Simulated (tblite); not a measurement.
**Molecular dynamics of C₅H₁₁F (part 1 of 2)**

The run: molecular dynamics of C₅H₁₁F. Method and program: GFN2-xTB Langevin dynamics, gas phase (tblite 0.8.0).

It belongs to a series of runs on one base structure; here: constitutional isomer.

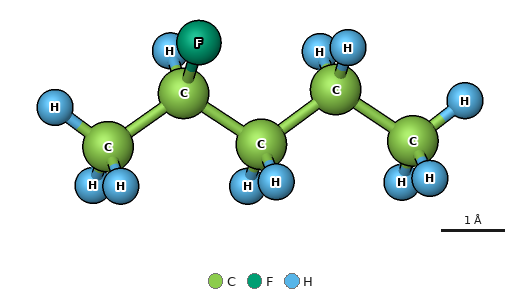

**Figure 1.** The starting structure (ball-and-stick view, seen at a tilt).

**Input file**
```
{"job": {"kind": "md", "xc": "GFN2-xTB", "basis": "xTB", "temperature": 400, "steps": 2000, "every": 50}, "charge": 0, "multiplicity": 1}
C      2.512440     0.033594    -0.251626
C      1.293708    -0.119004     0.649336
C     -0.009883     0.069140    -0.125671
C     -1.236487    -0.075940     0.770142
C     -2.546089     0.149403     0.029457
F     -1.252699    -1.356799     1.302845
H      3.427043    -0.107355     0.319189
H      2.490988    -0.702518    -1.052279
H      2.536736     1.025728    -0.698103
H      1.294896    -1.111697     1.103257
H      1.342185     0.616561     1.456137
H     -0.033536     1.062018    -0.578416
H     -0.068422    -0.672698    -0.924974
H     -1.159059     0.595346     1.636366
H     -2.578580     1.161007    -0.364253
H     -3.385923     0.002422     0.704484
H     -2.634317    -0.557177    -0.792521
```

The first line tells a small driver script what to run in tblite; the rest is the geometry in Å.

Machine: 1 CPU thread, shared host.

Command:
```bash
OMP_NUM_THREADS=1 python <driver script> task.json out
```

**Log**
```
t/fs     T/K      E/eV
    0.0   345.3   -572.99520
   25.0   237.8   -572.37460
   50.0   316.0   -572.10446
   75.0   320.0   -572.10174
  100.0   303.4   -572.18584
  125.0   328.7   -571.90831
  150.0   489.9   -572.20302
  175.0   572.4   -572.27100
  200.0   400.1   -571.98725
  225.0   398.1   -572.10303
  250.0   530.8   -572.01820
  275.0   471.7   -571.83131
  300.0   458.6   -571.81438
  325.0   588.3   -571.87280
  350.0   501.7   -571.80886
  375.0   561.1   -571.87594
  400.0   379.9   -571.89054
  425.0   377.9   -572.24826
  450.0   257.0   -572.07082
  475.0   411.1   -572.30384
  500.0   418.8   -572.13577
  525.0   286.9   -571.99120
  550.0   580.9   -572.26289
  575.0   518.1   -571.88419
  600.0   403.7   -571.68678
  625.0   572.1   -571.97970
  650.0   616.9   -571.87838
  675.0   651.7   -571.92809
  700.0   514.4   -571.81781
  725.0   373.7   -571.71442
  750.0   498.3   -571.97991
  775.0   552.7   -572.19645
  800.0   452.3   -571.97079
  825.0   377.1   -571.82616
  850.0   460.4   -571.83005
  875.0   420.2   -572.07811
  900.0   431.8   -572.06275
  925.0   453.3   -572.11653
  950.0   554.6   -572.35219
  975.0   567.8   -571.77840
 1000.0   565.3   -571.49753
```

**Trajectory as extended XYZ (Å, eV, eV/Å), 28 of the 41 frames kept, from step=0 to step=40**
```
17
Properties=species:S:1:pos:R:3:forces:R:3 step=0 time_fs=0.0 energy=-572.99520 temperature=345.3
C     2.5124    0.0336   -0.2516   -0.0039   0.0002   0.0034
C     1.2937   -0.1190    0.6493   -0.0024   0.0019  -0.0014
C    -0.0099    0.0691   -0.1257    0.0002   0.0010   0.0004
C    -1.2365   -0.0759    0.7701    0.0026  -0.0021   0.0026
C    -2.5461    0.1494    0.0295    0.0068  -0.0003  -0.0007
F    -1.2527   -1.3568    1.3028   -0.0039  -0.0071  -0.0003
H     3.4270   -0.1074    0.3192   -0.0027  -0.0029  -0.0014
H     2.4910   -0.7025   -1.0523   -0.0004   0.0042   0.0030
H     2.5367    1.0257   -0.6981   -0.0043  -0.0045  -0.0031
H     1.2949   -1.1117    1.1033    0.0040   0.0056  -0.0001
H     1.3422    0.6166    1.4561    0.0038   0.0000  -0.0041
H    -0.0335    1.0620   -0.5784    0.0039   0.0008  -0.0027
H    -0.0684   -0.6727   -0.9250   -0.0056  -0.0033   0.0055
H    -1.1591    0.5953    1.6364   -0.0044   0.0007   0.0022
H    -2.5786    1.1610   -0.3643   -0.0062  -0.0009   0.0056
H    -3.3859    0.0024    0.7045    0.0058   0.0014  -0.0066
H    -2.6343   -0.5572   -0.7925    0.0068   0.0051  -0.0023
17
Properties=species:S:1:pos:R:3:forces:R:3 step=1 time_fs=25.0 energy=-572.37460 temperature=237.8
C     2.5064   -0.0927   -0.1703    0.8421   0.1451  -2.3950
C     1.2636   -0.0390    0.6676   -0.5820  -1.3556  -0.1968
C    -0.0636    0.1931   -0.0888    1.7268   0.7522  -1.4602
C    -1.2643   -0.1307    0.7126   -0.3556   1.1105   1.5224
C    -2.5522    0.1520   -0.0591   -0.7640  -0.3059   1.8489
F    -1.1759   -1.3804    1.3074   -0.4542  -0.1989  -0.6848
H     3.3582   -0.1111    0.4715    0.6126   0.8461   0.5992
H     2.7920   -0.9919   -0.7910   -1.4164   0.5629   0.3010
H     2.4926    0.7922   -0.8842    0.4377  -0.9362   0.9219
H     1.1827   -1.0248    1.1638   -0.1025   0.5354   0.1698
H     1.4575    0.7449    1.3724   -0.3231   0.3056   0.6427
H    -0.1569    1.2581   -0.4153    0.1576  -0.5385   0.3944
H     0.0073   -0.3559   -1.0306   -0.2262  -0.3746   0.0538
H    -1.1861    0.5317    1.5932   -0.3781   0.1048   0.1233
H    -2.6869    1.2149   -0.2641    0.3460  -0.2400  -0.0292
H    -3.4470   -0.1547    0.5537    0.8637   0.0921  -0.6494
H    -2.4818   -0.4214   -0.9383   -0.3843  -0.5051  -1.1621
17
Properties=species:S:1:pos:R:3:forces:R:3 step=3 time_fs=75.0 energy=-572.10174 temperature=320.0
C     2.4173   -0.2709   -0.2215    2.1152  -0.1720  -0.1815
C     1.3020    0.0759    0.7510    0.6639  -0.1041  -1.1566
C     0.0051    0.1988   -0.0352    1.3067   0.0650  -0.5936
C    -1.2663    0.0132    0.7300   -0.5305  -0.1083   0.3863
C    -2.4743   -0.0930   -0.1572    0.3360   1.6986  -2.0311
F    -1.2587   -1.2186    1.3452    0.7807  -0.5582   0.7344
H     3.4052   -0.5522    0.2241   -0.8675   0.3007   0.4819
H     2.2754   -1.0934   -0.9072   -0.8959  -0.3689   0.0805
H     2.7014    0.5431   -0.8622   -0.2387   0.7960  -0.2990
H     1.2686   -0.7003    1.4306   -0.3064  -1.6572   1.6569
H     1.5418    0.9886    1.2770   -0.0100   0.3189   0.0916
H     0.2748    1.0849   -0.5820   -1.4111   1.1531  -0.0974
H    -0.0174   -0.5147   -0.8340    0.1242  -1.0693  -0.3298
H    -1.3568    0.7462    1.5376   -0.2211   0.1108   0.0520
H    -2.5426    0.9139   -0.6235    0.1405  -0.6264  -0.6095
H    -3.4028   -0.1149    0.3467   -0.7183  -0.8638   0.8184
H    -2.3501   -0.9182   -0.9233   -0.2677   1.0849   0.9965
17
Properties=species:S:1:pos:R:3:forces:R:3 step=4 time_fs=100.0 energy=-572.18584 temperature=303.4
C     2.4637   -0.3300   -0.2154    1.3613   0.5997  -0.4398
C     1.2707    0.0446    0.7054    0.9145  -2.0002   0.1990
C    -0.0388    0.1748   -0.1120    1.9661  -1.5013   0.7002
C    -1.3023    0.0094    0.7105    0.7133   0.3091  -0.2804
C    -2.4764   -0.0752   -0.2440   -0.3581   1.3241  -0.1291
F    -1.2300   -1.1344    1.4923   -0.0226  -0.0132  -0.2555
H     3.4451   -0.2799    0.2665   -0.3091  -0.5850   1.1237
H     2.4398   -1.3174   -0.7055   -0.5456   0.4841   0.3574
H     2.7756    0.4071   -0.9827   -1.4442  -0.0270  -0.2017
H     1.2005   -0.7598    1.4788   -0.2607  -0.0455  -0.8006
H     1.5626    0.8480    1.3524   -0.1925   1.1753  -0.3053
H     0.1232    1.0757   -0.6311   -0.7880   1.3235  -0.5398
H     0.0254   -0.6182   -0.8540   -0.1949  -0.2427  -0.1146
H    -1.2674    0.8250    1.4285   -0.7432   0.3139   0.2298
H    -2.4177    0.8451   -0.9110    0.1085  -1.4819   0.3161
H    -3.4166    0.0891    0.2887    0.0140  -0.5909  -0.0242
H    -2.4339   -1.0551   -0.7621   -0.2190   0.9579   0.1650
17
Properties=species:S:1:pos:R:3:forces:R:3 step=6 time_fs=150.0 energy=-572.20302 temperature=489.9
C     2.5857   -0.2595   -0.0754    1.6047  -0.1348  -1.5407
C     1.3205   -0.1731    0.7529    0.4760   0.5341   1.0286
C     0.0851   -0.1163   -0.1736   -0.0120  -0.0580   1.0456
C    -1.2690    0.1158    0.6147    1.2393  -1.3353  -2.8571
C    -2.4551   -0.0762   -0.3349   -0.9984   1.6815   1.2736
F    -1.4656   -0.8593    1.5313    0.5419  -0.9600   1.0070
H     3.6028   -0.0454    0.3196   -0.9234  -0.6005   1.0945
H     2.6226   -1.2611   -0.5340    0.1225   0.2700   0.1823
H     2.7028    0.4363   -0.9273   -1.1951  -0.0032   0.0937
H     1.2565   -1.0608    1.3930   -0.0573  -0.1504  -0.2867
H     1.4259    0.6296    1.5259   -0.4666   0.0441  -0.9638
H     0.2718    0.6508   -0.9608   -0.5533  -0.5757   0.6092
H     0.0152   -1.1325   -0.5986   -0.0428   0.5645  -0.2361
H    -1.2456    1.0048    1.1680   -0.1265   1.6004   0.5026
H    -2.6408    0.8025   -0.9863    0.2021  -0.8055   0.3106
H    -3.2651   -0.1659    0.4110   -0.3443   0.3391  -0.6046
H    -2.4744   -1.0152   -0.8320    0.5331  -0.4104  -0.6586
17
Properties=species:S:1:pos:R:3:forces:R:3 step=7 time_fs=175.0 energy=-572.27100 temperature=572.4
C     2.6042   -0.2841    0.0565    0.5971  -0.2619  -2.5031
C     1.2662   -0.2691    0.7220    0.0579   3.0003  -0.4825
C     0.0875   -0.3117   -0.2370   -0.6621   2.2199   0.8386
C    -1.2675    0.1077    0.5360    2.5095   0.3973  -0.7421
C    -2.4099   -0.0192   -0.3825   -1.1443   1.6706  -1.5112
F    -1.4753   -0.6975    1.6166    0.1689  -0.2345   0.3822
H     3.4532   -0.4867    0.6490    0.5225  -0.3148   1.2110
H     2.5943   -1.0460   -0.7207   -0.0478  -0.6749   0.0267
H     2.9266    0.5597   -0.5591   -0.6814   0.7113   0.4168
H     1.2469   -1.0507    1.3827   -0.3075  -1.8816   1.7345
H     1.1919    0.6996    1.2783   -0.0446  -0.6719  -0.0483
H     0.2721    0.5172   -0.9818   -0.4062  -1.0280   0.3916
H    -0.0010   -1.2730   -0.7010   -0.2336  -0.3094  -0.2583
H    -1.1945    1.1785    0.9310    0.1466  -1.1825  -0.3533
H    -2.2929    0.6931   -1.2802   -0.3766  -0.8945   1.4869
H    -3.2907    0.1805    0.2120   -0.5058   0.6036  -0.1868
H    -2.5993   -0.9836   -0.7724    0.4073  -1.1490  -0.4027
17
Properties=species:S:1:pos:R:3:forces:R:3 step=9 time_fs=225.0 energy=-572.10303 temperature=398.1
C     2.5887   -0.4905    0.0292    0.1927  -0.5726   0.1430
C     1.2223   -0.4251    0.8003    2.0913  -2.4067   0.0442
C     0.0779   -0.4249   -0.1694   -0.1723  -2.0243   0.0042
C    -1.1559    0.1596    0.3773   -1.0535   0.9835   2.0979
C    -2.4342    0.0537   -0.3838   -1.2628  -2.2570  -1.4790
F    -1.4792   -0.3779    1.6267    0.3344  -0.2657   0.3901
H     3.2930   -1.1711    0.5834   -0.6148   0.7540  -0.7599
H     2.4549   -0.8287   -1.0065   -0.1695  -0.6036   0.4685
H     3.0893    0.4606   -0.1604   -0.2321   0.1921   0.7565
H     1.1874   -1.3854    1.4865   -0.1626   1.7420  -1.2451
H     1.2429    0.3916    1.4494   -0.1123   1.3885   0.9524
H     0.2219    0.1858   -1.0351    0.7078  -0.1255  -0.8216
H    -0.0586   -1.5118   -0.3481   -0.2380   0.6333  -0.8199
H    -0.8798    1.2012    0.6355   -0.4833   0.1271  -0.1606
H    -2.2643    0.1350   -1.4594   -0.0573   0.5461   0.1137
H    -3.2158    0.7044   -0.0287    0.1011   0.4322  -0.0121
H    -2.9216   -1.0064   -0.3215    1.1311   1.4568   0.3276
17
Properties=species:S:1:pos:R:3:forces:R:3 step=10 time_fs=250.0 energy=-572.01820 temperature=530.8
C     2.6623   -0.6337    0.0320   -2.4521   2.1093  -1.3899
C     1.2462   -0.5436    0.8429    1.5870   1.1187  -2.7255
C     0.0860   -0.3891   -0.2414   -0.0614   0.3975   1.0854
C    -1.2204    0.2326    0.3772    0.3712  -1.2028   0.1458
C    -2.5610    0.0882   -0.3347    1.1099  -1.2318  -2.7904
F    -1.4179   -0.3210    1.6332    0.0979  -0.2464   0.2699
H     3.4210   -1.2337    0.4239    0.7836  -0.5579   1.0338
H     2.4981   -0.9885   -1.0085   -0.2009  -0.1117   0.6687
H     3.0062    0.4436   -0.1527   -0.1757  -1.4890   0.6165
H     1.1829   -1.2951    1.6126   -0.4927  -0.3910  -0.3950
H     1.3207    0.4134    1.3129   -0.1043   0.5566   0.7250
H     0.3632    0.3163   -1.0753    0.0561  -0.9453   0.8540
H    -0.0983   -1.3875   -0.5798   -0.2929  -0.4146  -0.6130
H    -0.9918    1.2506    0.5810    0.0368   1.2372   0.1371
H    -2.5234    0.5060   -1.3689    0.0585   0.5464   0.8990
H    -3.3825    0.4518    0.2131   -0.5777   0.6129   0.6403
H    -2.7839   -0.9549   -0.6292    0.2568   0.0120   0.8384
17
Properties=species:S:1:pos:R:3:forces:R:3 step=12 time_fs=300.0 energy=-571.81438 temperature=458.6
C     2.5091   -0.8192   -0.0756    2.2944  -1.0920   2.4561
C     1.2418   -0.4520    0.6555    0.7047   0.8278  -0.5522
C     0.0563   -0.3376   -0.2836   -2.6179  -0.5232  -0.4895
C    -1.1885    0.2383    0.4954   -0.2522  -0.3935  -0.2829
C    -2.4920    0.1227   -0.3174   -1.6157  -1.1541   2.0170
F    -1.3379   -0.3158    1.7793    0.0022  -0.1527  -0.8967
H     3.3947   -0.5791    0.6732   -1.4188  -0.5113  -1.4658
H     2.6767   -1.8670   -0.3901   -0.5370   0.5755   0.1922
H     2.5888   -0.1665   -0.8682    0.5434   1.0561  -1.9059
H     1.2059   -1.1257    1.5350   -0.8734   0.8040  -0.4662
H     1.4319    0.6341    0.8552   -0.2475  -0.8809   1.0209
H     0.1353    0.4427   -1.0985    0.6797  -0.8997   0.7640
H    -0.2893   -1.3005   -0.8206    0.7568   1.1004   1.0053
H    -1.0416    1.2958    0.7226    0.2569   0.2022  -0.0813
H    -2.4062    0.4104   -1.3149    0.3532   1.8147  -1.1816
H    -3.3917    0.5647    0.2692    1.6331  -0.3217  -1.1794
H    -2.8162   -0.8995   -0.5589    0.3381  -0.4516   1.0460
17
Properties=species:S:1:pos:R:3:forces:R:3 step=13 time_fs=325.0 energy=-571.87280 temperature=588.3
C     2.4922   -0.8392   -0.2209    0.8677   0.8662   0.6535
C     1.3035   -0.2749    0.6619    1.9280  -2.9212   0.8439
C     0.0400   -0.3714   -0.1792   -2.1383  -1.8522   0.8139
C    -1.2181    0.2404    0.5123   -0.0838   0.1295  -0.9401
C    -2.5279    0.0162   -0.2563    0.4927  -2.6592  -1.0118
F    -1.2978   -0.2790    1.7628   -0.4123  -0.3276   0.7300
H     3.5793   -0.4778    0.0222   -2.1220  -0.5079   0.0429
H     2.5225   -1.9493   -0.2379   -0.2150   0.9199  -0.0464
H     2.2456   -0.4208   -1.1748    0.4197  -0.2629  -0.9093
H     1.4044   -1.0277    1.6056   -1.1468   1.9813  -1.7113
H     1.4790    0.7450    0.9708    0.0737   0.0735   0.1128
H     0.0302    0.1303   -1.1074    0.8799   0.7826  -1.0388
H    -0.2560   -1.4636   -0.4850    0.7325   1.5116   0.9077
H    -1.1720    1.3207    0.6377    0.6626   0.3573   0.1438
H    -2.4751    0.0424   -1.3485    0.7120   0.5957   0.0887
H    -3.3628    0.5911   -0.0012   -0.7661   1.1102   0.8466
H    -2.8384   -1.0395   -0.1374    0.1157   0.2032   0.4739
17
Properties=species:S:1:pos:R:3:forces:R:3 step=15 time_fs=375.0 energy=-571.87594 temperature=561.1
C     2.5000   -0.7963   -0.3264   -0.3954   2.6839  -0.4055
C     1.3023    0.0239    0.2944    0.3933  -0.0858  -3.8976
C    -0.0055   -0.7057   -0.0153   -0.5889   2.2092  -0.3910
C    -1.1750    0.1060    0.5098   -1.2728   1.4563   1.3301
C    -2.4932   -0.1666   -0.2115   -1.7357   1.0765  -1.5465
F    -1.3167   -0.0991    1.9843    0.0006   0.1401  -2.3664
H     3.3541   -0.5947    0.2838    0.5558  -0.4621   0.4807
H     2.2868   -1.8227   -0.4591   -0.0885  -0.7295   0.0167
H     2.7612   -0.3004   -1.2875   -0.3016  -0.7691   0.2864
H     1.5339    0.3036    1.2589   -0.1002   0.0435   2.1477
H     1.2245    1.0140   -0.3028    0.2117  -1.2472   0.9229
H    -0.1747   -0.6314   -1.0986    0.4118  -0.3592   0.0328
H    -0.0972   -1.7182    0.2701    0.2007  -0.9269   0.6094
H    -1.0867    1.2448    0.4328    0.6824  -1.3076   0.2409
H    -2.4723   -0.2968   -1.3444    0.8940   0.0638   1.3737
H    -3.2987    0.6537   -0.1626    1.4106  -0.7494   0.5962
H    -2.9863   -1.0317    0.1425   -0.2777  -1.0365   0.5696
17
Properties=species:S:1:pos:R:3:forces:R:3 step=16 time_fs=400.0 energy=-571.89054 temperature=379.9
C     2.5105   -0.7682   -0.3273   -0.0699  -1.2016   1.9251
C     1.2610    0.0068    0.0361    0.5059   1.6947  -1.2227
C     0.0031   -0.8301    0.1152   -1.7757   1.1305   0.7928
C    -1.1904    0.1309    0.5728   -0.8195   0.2050  -0.5848
C    -2.4894   -0.2475   -0.1719   -1.1867   0.6109   0.3576
F    -1.2901    0.0503    1.9604   -0.1519  -0.0941  -0.5066
H     3.3797   -0.5061    0.3427   -0.9682  -0.5242  -0.6898
H     2.2073   -1.8334   -0.2484    0.7994   0.4055   0.2945
H     2.7922   -0.6323   -1.3134    0.5981   0.4299  -1.8515
H     1.4036    0.4385    0.9938    0.0473   0.2448   1.2464
H     1.2330    0.9680   -0.6158   -0.5901  -1.6428   0.4308
H    -0.3289   -1.3990   -0.7892    0.6210   0.6173   0.6609
H     0.0567   -1.5111    1.0017    0.2752   0.1834  -0.9311
H    -1.1907    1.2804    0.3790    1.0695  -1.6961   0.1625
H    -2.2549   -0.0909   -1.2009    0.2680  -0.3762  -0.8416
H    -3.2865    0.4993   -0.0216    0.3071   0.0428   0.5059
H    -3.0438   -1.1883   -0.0385    1.0707  -0.0298   0.2513
17
Properties=species:S:1:pos:R:3:forces:R:3 step=18 time_fs=450.0 energy=-572.07082 temperature=257.0
C     2.6020   -0.8692   -0.2070   -1.5675   0.0065  -0.5848
C     1.3579    0.0743   -0.0420    1.2081  -0.7171   1.5236
C     0.0930   -0.7348    0.3272   -0.0536   0.8988   0.4109
C    -1.2453    0.0564    0.4841    1.2334   1.5430  -0.5669
C    -2.5480   -0.4110   -0.2183   -0.0062   0.8827   1.9495
F    -1.4645    0.2149    1.8558   -0.2916  -0.3547  -0.3439
H     3.4370   -0.2045   -0.1724    0.7440  -0.2407  -0.1539
H     2.5951   -1.6035    0.5537    0.3865  -0.4055   1.1628
H     2.5546   -1.4979   -1.1273    0.0590   0.9765   0.2941
H     1.6754    0.9133    0.6334   -0.7056  -1.0417   0.2988
H     1.3655    0.5614   -0.9470   -1.0236   1.0106  -2.4129
H    -0.0122   -1.4693   -0.4412   -0.1322  -0.7247  -0.2332
H     0.2873   -1.1534    1.3167   -0.0283  -0.4309  -0.2328
H    -0.9253    1.0908    0.1864   -0.8137  -0.3146  -0.1099
H    -2.7886    0.0150   -1.1889    0.3193   0.2306   0.3606
H    -3.3529   -0.2205    0.5443    0.4700   0.3031  -0.9564
H    -2.5443   -1.4554   -0.2791    0.2020  -1.6216  -0.4056
17
Properties=species:S:1:pos:R:3:forces:R:3 step=19 time_fs=475.0 energy=-572.30384 temperature=411.1
C     2.5577   -0.8214   -0.2168   -1.0469  -0.6687   0.7439
C     1.3106    0.1167    0.0042    2.1358  -0.8894  -0.3904
C     0.0439   -0.6915    0.2531    0.9414   1.2129   1.1074
C    -1.1965    0.1251    0.4917   -0.3004  -0.2920   0.2694
C    -2.4182   -0.4998   -0.1508    0.3402  -0.8028   1.3466
F    -1.4998    0.1594    1.8286    0.3073   0.3018   0.8885
H     3.4246   -0.2296   -0.5493   -0.4747  -0.6181   0.1747
H     2.7138   -1.3239    0.7392    0.6399   0.3488   0.1620
H     2.3244   -1.6999   -0.8458    0.1752   0.8961  -0.4244
H     1.6649    0.7664    0.8035   -0.7004   0.1301   0.1916
H     1.3264    0.6704   -0.9195   -0.8683   0.5225  -0.2701
H    -0.1177   -1.2619   -0.5861   -0.2528  -1.5005  -1.9816
H     0.1505   -1.3328    1.1012    0.3758  -0.5431   0.6146
H    -0.9298    1.1144    0.1981   -0.5307   1.2114  -0.2639
H    -2.4434   -0.2289   -1.1514   -0.4756   0.4428  -1.7201
H    -3.3117   -0.2475    0.4194    0.0337   0.2068  -0.3495
H    -2.2731   -1.5813   -0.0651   -0.2994   0.0413  -0.0988
```

The tblite run behind this (17 atoms in its input) took 32 s of wall time on one thread (processor not recorded).
